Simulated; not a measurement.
**Molecular dynamics of GaH$_{4}$ClO (part 1 of 5)**

System: GaH$_{4}$ClO.
Method: RHF/def2-SVP.

It belongs to a series of runs on one base structure; here: dynamics from the highest image of the converged band. Figures and captions count atoms from 1; the log counts them from 0 in places.

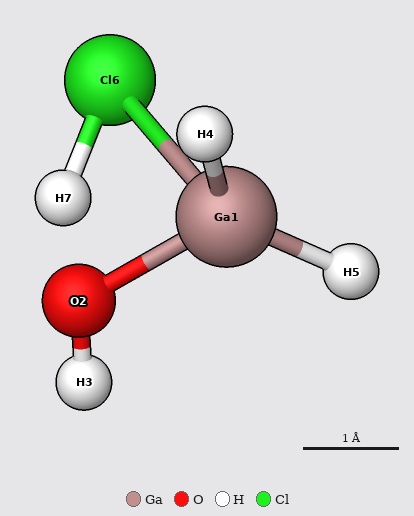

*The input geometry (ball-and-stick view, seen at a tilt; atoms are numbered from 1 in the order of the input). Sticks mark near contacts.*

Bond lengths as drawn: Cl–Ga 2.72 Å, Cl–H 1.42 Å, Ga–H 1.55 to 1.56 Å, Ga–O 1.88 Å and H–O 0.95 Å.

### The input
```yaml
crystal:
  periodic: [false, false, false]
  atoms:
    - { symbol: Ga, position_ang: [0.018734, -0.006551, 0.032601] }
    - { symbol: O, position_ang: [-0.099442, 0.069055, 1.908644] }
    - { symbol: H, position_ang: [-0.867835, -0.253681, 2.357674] }
    - { symbol: H, position_ang: [1.462691, -0.259423, -0.483679] }
    - { symbol: H, position_ang: [-1.364818, -0.194061, -0.665201] }
    - { symbol: Cl, position_ang: [0.120877, 2.571377, 0.883811] }
    - { symbol: H, position_ang: [-0.006005, 1.466585, 1.763048] }
basis:
  gaussian: { orbitals: def2-SVP }
hamiltonian:
  xc: hf
md:
  timestep: 0.5
  n_steps: 200
  ensemble: nve
  temperature: 100.0
  initial_velocities: maxwell_boltzmann
  seed: 4225
```

Hardware: 1 thread of Arm Neoverse V2, 24 GiB of memory available, shared host.

Launch command:
```bash
dft run input.yaml --threads 1 --pin off --max-ram 2048MiB --backend cpu --events-out ev --progress --plain --runs-dir out
```

### Output
```
Engine: dft, aarch64-unknown-linux-gnu
Functional definition: HF
  exchange = exact_x
  correlation = 0
866 factors; integrals over basis functions are off by at most 5.6e-4 eV
mean field evaluation 1: about -66924.2708 eV, gradient 3.2e1 eV
mean field evaluation 2: about -66924.2725 eV, gradient 3.2e1 eV
mean field evaluation 4: about -66926.4110 eV, gradient 2.4e0 eV
mean field evaluation 8: about -66926.4314 eV, gradient 1.0e-4 eV
mean field -66926.43142477 eV, -2459.5009904956 hartree, gradient 2.1e-5 eV, S^2 0.000000; 0 other end points of the search recorded, 0 dependent functions left out
the calculation of the forces begins
reference -66926.43142477 eV, -2459.5009904956 hartree; 30, 30 occupied and 54, 54 virtual orbitals, 866 factors
md step     0: t =     0.00 fs  T =   100.0 K  F+E_penalty+E_count = -66926.43142477 eV  E_kin = 0.064630 eV  conserved = -66926.36679477 eV  (28 SCF iters)
these checks for a lower state are left out or cut short: starts, cluster_reference, orbital_swaps, neighbouring_geometries, increment
866 factors; integrals over basis functions are off by at most 5.6e-4 eV
mean field evaluation 16: about -66926.4311 eV, gradient 6.7e-5 eV
mean field -66926.43106086 eV, -2459.5009771221 hartree, gradient 6.7e-5 eV, S^2 0.000000; 0 other end points of the search recorded, 0 dependent functions left out
the calculation of the forces begins
reference -66926.43106086 eV, -2459.5009771221 hartree; 30, 30 occupied and 54, 54 virtual orbitals, 866 factors
md step     1: t =     0.50 fs  T =    99.4 K  F+E_penalty+E_count = -66926.43106086 eV  E_kin = 0.064272 eV  conserved = -66926.36678894 eV  (25 SCF iters)
[... from here on the SCF iterations and repeated set-up lines of each step are left out, up to the last step ...]
md step     2: t =     1.00 fs  T =    98.6 K  F+E_penalty+E_count = -66926.43052218 eV  E_kin = 0.063742 eV  conserved = -66926.36678037 eV  (25 SCF iters)
md step     3: t =     1.50 fs  T =    97.7 K  F+E_penalty+E_count = -66926.42993072 eV  E_kin = 0.063161 eV  conserved = -66926.36676985 eV  (24 SCF iters)
md step     4: t =     2.00 fs  T =    97.0 K  F+E_penalty+E_count = -66926.42943696 eV  E_kin = 0.062678 eV  conserved = -66926.36675936 eV  (24 SCF iters)
md step     5: t =     2.50 fs  T =    96.6 K  F+E_penalty+E_count = -66926.42919772 eV  E_kin = 0.062449 eV  conserved = -66926.36674880 eV  (25 SCF iters)
md step     6: t =     3.00 fs  T =    96.9 K  F+E_penalty+E_count = -66926.42937171 eV  E_kin = 0.062634 eV  conserved = -66926.36673740 eV  (25 SCF iters)
md step     7: t =     3.50 fs  T =    98.1 K  F+E_penalty+E_count = -66926.43013098 eV  E_kin = 0.063407 eV  conserved = -66926.36672352 eV  (24 SCF iters)
md step     8: t =     4.00 fs  T =   100.5 K  F+E_penalty+E_count = -66926.43168660 eV  E_kin = 0.064981 eV  conserved = -66926.36670567 eV  (24 SCF iters)
md step     9: t =     4.50 fs  T =   104.6 K  F+E_penalty+E_count = -66926.43431535 eV  E_kin = 0.067633 eV  conserved = -66926.36668189 eV  (23 SCF iters)
md step    10: t =     5.00 fs  T =   111.0 K  F+E_penalty+E_count = -66926.43838462 eV  E_kin = 0.071733 eV  conserved = -66926.36665123 eV  (24 SCF iters)
md step    11: t =     5.50 fs  T =   120.3 K  F+E_penalty+E_count = -66926.44437033 eV  E_kin = 0.077758 eV  conserved = -66926.36661211 eV  (23 SCF iters)
md step    12: t =     6.00 fs  T =   133.6 K  F+E_penalty+E_count = -66926.45288131 eV  E_kin = 0.086319 eV  conserved = -66926.36656271 eV  (23 SCF iters)
md step    13: t =     6.50 fs  T =   151.9 K  F+E_penalty+E_count = -66926.46469494 eV  E_kin = 0.098195 eV  conserved = -66926.36649972 eV  (24 SCF iters)
md step    14: t =     7.00 fs  T =   177.0 K  F+E_penalty+E_count = -66926.48081050 eV  E_kin = 0.114389 eV  conserved = -66926.36642178 eV  (24 SCF iters)
md step    15: t =     7.50 fs  T =   210.7 K  F+E_penalty+E_count = -66926.50249097 eV  E_kin = 0.136160 eV  conserved = -66926.36633118 eV  (23 SCF iters)
md step    16: t =     8.00 fs  T =   255.3 K  F+E_penalty+E_count = -66926.53124294 eV  E_kin = 0.165000 eV  conserved = -66926.36624335 eV  (23 SCF iters)
md step    17: t =     8.50 fs  T =   313.2 K  F+E_penalty+E_count = -66926.56861381 eV  E_kin = 0.202414 eV  conserved = -66926.36620016 eV  (22 SCF iters)
md step    18: t =     9.00 fs  T =   385.8 K  F+E_penalty+E_count = -66926.61561448 eV  E_kin = 0.249325 eV  conserved = -66926.36628976 eV  (23 SCF iters)
md step    19: t =     9.50 fs  T =   471.7 K  F+E_penalty+E_count = -66926.67150134 eV  E_kin = 0.304839 eV  conserved = -66926.36666269 eV  (25 SCF iters)
md step    20: t =    10.00 fs  T =   563.5 K  F+E_penalty+E_count = -66926.73173104 eV  E_kin = 0.364219 eV  conserved = -66926.36751243 eV  (24 SCF iters)
md step    21: t =    10.50 fs  T =   644.5 K  F+E_penalty+E_count = -66926.78550493 eV  E_kin = 0.416567 eV  conserved = -66926.36893769 eV  (25 SCF iters)
md step    22: t =    11.00 fs  T =   687.8 K  F+E_penalty+E_count = -66926.81508702 eV  E_kin = 0.444495 eV  conserved = -66926.37059156 eV  (25 SCF iters)
md step    23: t =    11.50 fs  T =   666.3 K  F+E_penalty+E_count = -66926.80189997 eV  E_kin = 0.430624 eV  conserved = -66926.37127570 eV  (28 SCF iters)
md step    24: t =    12.00 fs  T =   579.7 K  F+E_penalty+E_count = -66926.74408933 eV  E_kin = 0.374687 eV  conserved = -66926.36940189 eV  (25 SCF iters)
md step    25: t =    12.50 fs  T =   481.6 K  F+E_penalty+E_count = -66926.67659482 eV  E_kin = 0.311235 eV  conserved = -66926.36535974 eV  (25 SCF iters)
md step    26: t =    13.00 fs  T =   460.8 K  F+E_penalty+E_count = -66926.66090796 eV  E_kin = 0.297792 eV  conserved = -66926.36311568 eV  (26 SCF iters)
md step    27: t =    13.50 fs  T =   562.0 K  F+E_penalty+E_count = -66926.72888839 eV  E_kin = 0.363194 eV  conserved = -66926.36569484 eV  (25 SCF iters)
md step    28: t =    14.00 fs  T =   731.5 K  F+E_penalty+E_count = -66926.84308953 eV  E_kin = 0.472753 eV  conserved = -66926.37033667 eV  (25 SCF iters)
md step    29: t =    14.50 fs  T =   868.2 K  F+E_penalty+E_count = -66926.93388480 eV  E_kin = 0.561121 eV  conserved = -66926.37276339 eV  (25 SCF iters)
md step    30: t =    15.00 fs  T =   909.4 K  F+E_penalty+E_count = -66926.95997969 eV  E_kin = 0.587766 eV  conserved = -66926.37221341 eV  (25 SCF iters)
md step    31: t =    15.50 fs  T =   856.4 K  F+E_penalty+E_count = -66926.92373035 eV  E_kin = 0.553492 eV  conserved = -66926.37023862 eV  (25 SCF iters)
md step    32: t =    16.00 fs  T =   747.6 K  F+E_penalty+E_count = -66926.85139342 eV  E_kin = 0.483183 eV  conserved = -66926.36821053 eV  (25 SCF iters)
md step    33: t =    16.50 fs  T =   628.1 K  F+E_penalty+E_count = -66926.77263832 eV  E_kin = 0.405968 eV  conserved = -66926.36667013 eV  (26 SCF iters)
md step    34: t =    17.00 fs  T =   534.6 K  F+E_penalty+E_count = -66926.71116889 eV  E_kin = 0.345505 eV  conserved = -66926.36566428 eV  (27 SCF iters)
md step    35: t =    17.50 fs  T =   491.8 K  F+E_penalty+E_count = -66926.68296781 eV  E_kin = 0.317863 eV  conserved = -66926.36510495 eV  (27 SCF iters)
md step    36: t =    18.00 fs  T =   513.8 K  F+E_penalty+E_count = -66926.69704179 eV  E_kin = 0.332094 eV  conserved = -66926.36494816 eV  (26 SCF iters)
md step    37: t =    18.50 fs  T =   604.3 K  F+E_penalty+E_count = -66926.75583613 eV  E_kin = 0.390575 eV  conserved = -66926.36526151 eV  (26 SCF iters)
md step    38: t =    19.00 fs  T =   755.0 K  F+E_penalty+E_count = -66926.85419795 eV  E_kin = 0.487960 eV  conserved = -66926.36623808 eV  (25 SCF iters)
md step    39: t =    19.50 fs  T =   941.6 K  F+E_penalty+E_count = -66926.97672374 eV  E_kin = 0.608585 eV  conserved = -66926.36813830 eV  (25 SCF iters)
md step    40: t =    20.00 fs  T =  1119.6 K  F+E_penalty+E_count = -66927.09464070 eV  E_kin = 0.723612 eV  conserved = -66926.37102881 eV  (25 SCF iters)
md step    41: t =    20.50 fs  T =  1226.1 K  F+E_penalty+E_count = -66927.16656624 eV  E_kin = 0.792438 eV  conserved = -66926.37412823 eV  (25 SCF iters)
md step    42: t =    21.00 fs  T =  1203.4 K  F+E_penalty+E_count = -66927.15275666 eV  E_kin = 0.777728 eV  conserved = -66926.37502891 eV  (25 SCF iters)
md step    43: t =    21.50 fs  T =  1053.1 K  F+E_penalty+E_count = -66927.05142996 eV  E_kin = 0.680603 eV  conserved = -66926.37082704 eV  (26 SCF iters)
md step    44: t =    22.00 fs  T =   884.2 K  F+E_penalty+E_count = -66926.93486791 eV  E_kin = 0.571453 eV  conserved = -66926.36341517 eV  (25 SCF iters)
md step    45: t =    22.50 fs  T =   853.7 K  F+E_penalty+E_count = -66926.91306258 eV  E_kin = 0.551773 eV  conserved = -66926.36128998 eV  (25 SCF iters)
md step    46: t =    23.00 fs  T =  1003.9 K  F+E_penalty+E_count = -66927.01614861 eV  E_kin = 0.648802 eV  conserved = -66926.36734643 eV  (28 SCF iters)
md step    47: t =    23.50 fs  T =  1211.4 K  F+E_penalty+E_count = -66927.15663948 eV  E_kin = 0.782927 eV  conserved = -66926.37371258 eV  (26 SCF iters)
md step    48: t =    24.00 fs  T =  1329.9 K  F+E_penalty+E_count = -66927.23438577 eV  E_kin = 0.859483 eV  conserved = -66926.37490320 eV  (26 SCF iters)
md step    49: t =    24.50 fs  T =  1311.1 K  F+E_penalty+E_count = -66927.21980386 eV  E_kin = 0.847358 eV  conserved = -66926.37244557 eV  (25 SCF iters)
md step    50: t =    25.00 fs  T =  1194.0 K  F+E_penalty+E_count = -66927.14100912 eV  E_kin = 0.771697 eV  conserved = -66926.36931227 eV  (25 SCF iters)
md step    51: t =    25.50 fs  T =  1044.3 K  F+E_penalty+E_count = -66927.04187798 eV  E_kin = 0.674955 eV  conserved = -66926.36692303 eV  (26 SCF iters)
md step    52: t =    26.00 fs  T =   917.5 K  F+E_penalty+E_count = -66926.95844603 eV  E_kin = 0.592975 eV  conserved = -66926.36547079 eV  (26 SCF iters)
md step    53: t =    26.50 fs  T =   849.3 K  F+E_penalty+E_count = -66926.91364697 eV  E_kin = 0.548893 eV  conserved = -66926.36475348 eV  (26 SCF iters)
md step    54: t =    27.00 fs  T =   857.9 K  F+E_penalty+E_count = -66926.91909042 eV  E_kin = 0.554475 eV  conserved = -66926.36461535 eV  (28 SCF iters)
md step    55: t =    27.50 fs  T =   946.7 K  F+E_penalty+E_count = -66926.97693382 eV  E_kin = 0.611839 eV  conserved = -66926.36509468 eV  (25 SCF iters)
md step    56: t =    28.00 fs  T =  1103.0 K  F+E_penalty+E_count = -66927.07929791 eV  E_kin = 0.712866 eV  conserved = -66926.36643147 eV  (25 SCF iters)
md step    57: t =    28.50 fs  T =  1293.8 K  F+E_penalty+E_count = -66927.20511707 eV  E_kin = 0.836186 eV  conserved = -66926.36893126 eV  (25 SCF iters)
md step    58: t =    29.00 fs  T =  1461.2 K  F+E_penalty+E_count = -66927.31687541 eV  E_kin = 0.944380 eV  conserved = -66926.37249575 eV  (25 SCF iters)
md step    59: t =    29.50 fs  T =  1530.5 K  F+E_penalty+E_count = -66927.36480492 eV  E_kin = 0.989181 eV  conserved = -66926.37562414 eV  (25 SCF iters)
md step    60: t =    30.00 fs  T =  1450.9 K  F+E_penalty+E_count = -66927.31249227 eV  E_kin = 0.937714 eV  conserved = -66926.37477792 eV  (25 SCF iters)
md step    61: t =    30.50 fs  T =  1268.5 K  F+E_penalty+E_count = -66927.18749995 eV  E_kin = 0.819829 eV  conserved = -66926.36767115 eV  (25 SCF iters)
md step    62: t =    31.00 fs  T =  1148.9 K  F+E_penalty+E_count = -66927.10305879 eV  E_kin = 0.742517 eV  conserved = -66926.36054144 eV  (25 SCF iters)
md step    63: t =    31.50 fs  T =  1236.1 K  F+E_penalty+E_count = -66927.16200335 eV  E_kin = 0.798862 eV  conserved = -66926.36314101 eV  (25 SCF iters)
md step    64: t =    32.00 fs  T =  1478.3 K  F+E_penalty+E_count = -66927.32729887 eV  E_kin = 0.955453 eV  conserved = -66926.37184577 eV  (25 SCF iters)
md step    65: t =    32.50 fs  T =  1691.0 K  F+E_penalty+E_count = -66927.46929005 eV  E_kin = 1.092908 eV  conserved = -66926.37638253 eV  (25 SCF iters)
md step    66: t =    33.00 fs  T =  1753.4 K  F+E_penalty+E_count = -66927.50824543 eV  E_kin = 1.133242 eV  conserved = -66926.37500390 eV  (25 SCF iters)
md step    67: t =    33.50 fs  T =  1671.5 K  F+E_penalty+E_count = -66927.45167672 eV  E_kin = 1.080307 eV  conserved = -66926.37136946 eV  (25 SCF iters)
md step    68: t =    34.00 fs  T =  1516.1 K  F+E_penalty+E_count = -66927.34793416 eV  E_kin = 0.979838 eV  conserved = -66926.36809656 eV  (24 SCF iters)
md step    69: t =    34.50 fs  T =  1360.8 K  F+E_penalty+E_count = -66927.24539781 eV  E_kin = 0.879493 eV  conserved = -66926.36590466 eV  (28 SCF iters)
md step    70: t =    35.00 fs  T =  1258.9 K  F+E_penalty+E_count = -66927.17829575 eV  E_kin = 0.813597 eV  conserved = -66926.36469899 eV  (26 SCF iters)
md step    71: t =    35.50 fs  T =  1240.4 K  F+E_penalty+E_count = -66927.16599899 eV  E_kin = 0.801667 eV  conserved = -66926.36433158 eV  (25 SCF iters)
md step    72: t =    36.00 fs  T =  1314.5 K  F+E_penalty+E_count = -66927.21437198 eV  E_kin = 0.849533 eV  conserved = -66926.36483911 eV  (25 SCF iters)
md step    73: t =    36.50 fs  T =  1467.8 K  F+E_penalty+E_count = -66927.31507643 eV  E_kin = 0.948641 eV  conserved = -66926.36643503 eV  (26 SCF iters)
md step    74: t =    37.00 fs  T =  1661.0 K  F+E_penalty+E_count = -66927.44285673 eV  E_kin = 1.073529 eV  conserved = -66926.36932742 eV  (22 SCF iters)
md step    75: t =    37.50 fs  T =  1827.0 K  F+E_penalty+E_count = -66927.55395957 eV  E_kin = 1.180773 eV  conserved = -66926.37318627 eV  (22 SCF iters)
md step    76: t =    38.00 fs  T =  1884.6 K  F+E_penalty+E_count = -66927.59414941 eV  E_kin = 1.218026 eV  conserved = -66926.37612308 eV  (25 SCF iters)
md step    77: t =    38.50 fs  T =  1788.2 K  F+E_penalty+E_count = -66927.53008920 eV  E_kin = 1.155720 eV  conserved = -66926.37436882 eV  (23 SCF iters)
md step    78: t =    39.00 fs  T =  1602.6 K  F+E_penalty+E_count = -66927.40217831 eV  E_kin = 1.035755 eV  conserved = -66926.36642373 eV  (22 SCF iters)
md step    79: t =    39.50 fs  T =  1506.7 K  F+E_penalty+E_count = -66927.33378269 eV  E_kin = 0.973761 eV  conserved = -66926.36002138 eV  (24 SCF iters)
md step    80: t =    40.00 fs  T =  1628.2 K  F+E_penalty+E_count = -66927.41642630 eV  E_kin = 1.052312 eV  conserved = -66926.36411395 eV  (23 SCF iters)
md step    81: t =    40.50 fs  T =  1886.0 K  F+E_penalty+E_count = -66927.59188322 eV  E_kin = 1.218896 eV  conserved = -66926.37298721 eV  (22 SCF iters)
md step    82: t =    41.00 fs  T =  2088.8 K  F+E_penalty+E_count = -66927.72673626 eV  E_kin = 1.349979 eV  conserved = -66926.37675728 eV  (22 SCF iters)
md step    83: t =    41.50 fs  T =  2130.5 K  F+E_penalty+E_count = -66927.75179463 eV  E_kin = 1.376948 eV  conserved = -66926.37484641 eV  (22 SCF iters)
md step    84: t =    42.00 fs  T =  2030.2 K  F+E_penalty+E_count = -66927.68319866 eV  E_kin = 1.312104 eV  conserved = -66926.37109455 eV  (22 SCF iters)
md step    85: t =    42.50 fs  T =  1862.8 K  F+E_penalty+E_count = -66927.57180937 eV  E_kin = 1.203908 eV  conserved = -66926.36790171 eV  (22 SCF iters)
md step    86: t =    43.00 fs  T =  1701.0 K  F+E_penalty+E_count = -66927.46519701 eV  E_kin = 1.099369 eV  conserved = -66926.36582825 eV  (22 SCF iters)
md step    87: t =    43.50 fs  T =  1595.4 K  F+E_penalty+E_count = -66927.39586364 eV  E_kin = 1.031121 eV  conserved = -66926.36474290 eV  (23 SCF iters)
md step    88: t =    44.00 fs  T =  1573.2 K  F+E_penalty+E_count = -66927.38126036 eV  E_kin = 1.016751 eV  conserved = -66926.36450943 eV  (23 SCF iters)
md step    89: t =    44.50 fs  T =  1639.9 K  F+E_penalty+E_count = -66927.42506037 eV  E_kin = 1.059867 eV  conserved = -66926.36519360 eV  (24 SCF iters)
md step    90: t =    45.00 fs  T =  1777.9 K  F+E_penalty+E_count = -66927.51609844 eV  E_kin = 1.149053 eV  conserved = -66926.36704561 eV  (22 SCF iters)
md step    91: t =    45.50 fs  T =  1941.8 K  F+E_penalty+E_count = -66927.62525984 eV  E_kin = 1.254984 eV  conserved = -66926.37027557 eV  (22 SCF iters)
md step    92: t =    46.00 fs  T =  2057.7 K  F+E_penalty+E_count = -66927.70424538 eV  E_kin = 1.329866 eV  conserved = -66926.37437950 eV  (22 SCF iters)
md step    93: t =    46.50 fs  T =  2042.1 K  F+E_penalty+E_count = -66927.69674884 eV  E_kin = 1.319804 eV  conserved = -66926.37694514 eV  (22 SCF iters)
md step    94: t =    47.00 fs  T =  1862.5 K  F+E_penalty+E_count = -66927.57747931 eV  E_kin = 1.203721 eV  conserved = -66926.37375861 eV  (28 SCF iters)
md step    95: t =    47.50 fs  T =  1616.1 K  F+E_penalty+E_count = -66927.40907345 eV  E_kin = 1.044469 eV  conserved = -66926.36460495 eV  (22 SCF iters)
md step    96: t =    48.00 fs  T =  1503.0 K  F+E_penalty+E_count = -66927.33094002 eV  E_kin = 0.971396 eV  conserved = -66926.35954388 eV  (22 SCF iters)
md step    97: t =    48.50 fs  T =  1624.0 K  F+E_penalty+E_count = -66927.41535614 eV  E_kin = 1.049613 eV  conserved = -66926.36574273 eV  (23 SCF iters)
md step    98: t =    49.00 fs  T =  1856.1 K  F+E_penalty+E_count = -66927.57392843 eV  E_kin = 1.199610 eV  conserved = -66926.37431810 eV  (21 SCF iters)
md step    99: t =    49.50 fs  T =  2007.2 K  F+E_penalty+E_count = -66927.67395587 eV  E_kin = 1.297236 eV  conserved = -66926.37671962 eV  (22 SCF iters)
md step   100: t =    50.00 fs  T =  1996.2 K  F+E_penalty+E_count = -66927.66441939 eV  E_kin = 1.290152 eV  conserved = -66926.37426754 eV  (22 SCF iters)
md step   101: t =    50.50 fs  T =  1856.5 K  F+E_penalty+E_count = -66927.57056927 eV  E_kin = 1.199849 eV  conserved = -66926.37071985 eV  (23 SCF iters)
md step   102: t =    51.00 fs  T =  1661.7 K  F+E_penalty+E_count = -66927.44174182 eV  E_kin = 1.073934 eV  conserved = -66926.36780768 eV  (22 SCF iters)
md step   103: t =    51.50 fs  T =  1479.4 K  F+E_penalty+E_count = -66927.32195623 eV  E_kin = 0.956121 eV  conserved = -66926.36583513 eV  (23 SCF iters)
md step   104: t =    52.00 fs  T =  1357.8 K  F+E_penalty+E_count = -66927.24228215 eV  E_kin = 0.877530 eV  conserved = -66926.36475188 eV  (22 SCF iters)
md step   105: t =    52.50 fs  T =  1323.5 K  F+E_penalty+E_count = -66927.21996373 eV  E_kin = 0.855357 eV  conserved = -66926.36460706 eV  (23 SCF iters)
md step   106: t =    53.00 fs  T =  1379.4 K  F+E_penalty+E_count = -66927.25709620 eV  E_kin = 0.891495 eV  conserved = -66926.36560086 eV  (23 SCF iters)
md step   107: t =    53.50 fs  T =  1500.3 K  F+E_penalty+E_count = -66927.33764551 eV  E_kin = 0.969648 eV  conserved = -66926.36799732 eV  (22 SCF iters)
md step   108: t =    54.00 fs  T =  1628.7 K  F+E_penalty+E_count = -66927.42440443 eV  E_kin = 1.052617 eV  conserved = -66926.37178737 eV  (22 SCF iters)
md step   109: t =    54.50 fs  T =  1679.9 K  F+E_penalty+E_count = -66927.46154408 eV  E_kin = 1.085696 eV  conserved = -66926.37584787 eV  (22 SCF iters)
md step   110: t =    55.00 fs  T =  1575.4 K  F+E_penalty+E_count = -66927.39512949 eV  E_kin = 1.018154 eV  conserved = -66926.37697568 eV  (22 SCF iters)
md step   111: t =    55.50 fs  T =  1316.3 K  F+E_penalty+E_count = -66927.22216619 eV  E_kin = 0.850728 eV  conserved = -66926.37143850 eV  (22 SCF iters)
md step   112: t =    56.00 fs  T =  1044.0 K  F+E_penalty+E_count = -66927.03687159 eV  E_kin = 0.674748 eV  conserved = -66926.36212400 eV  (22 SCF iters)
md step   113: t =    56.50 fs  T =   955.1 K  F+E_penalty+E_count = -66926.97735511 eV  E_kin = 0.617256 eV  conserved = -66926.36009900 eV  (23 SCF iters)
```

Run time: the run behind this (7 atoms in its input) took 5.2 min of wall time on one thread of Arm Neoverse V2. The machine was shared with other jobs. The program was a development build.
